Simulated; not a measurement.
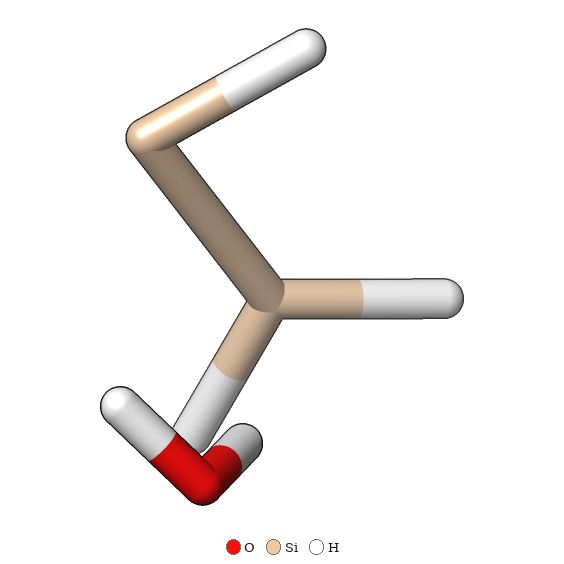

State: charge −1, singlet. The computed structure is the end point of a PBE0-D4/def2-TZVPD optimisation. No frequency run is at hand to confirm it as a minimum. Method: RKS PBE0-D4/def2-TZVPPD.

Q: Give the HOMO energy (Kohn–Sham orbital) at this level.

A: −0.95 eV.

Q: Estimate the dispersion correction.

A: −15.1 kJ/mol.

Cost: a run of the PBE0-D4/def2-TZVPPD calculation behind this (8 atoms in its input) needed 3.5 s on 2 threads of Arm Neoverse V2. The host was shared, and the program was a development build.
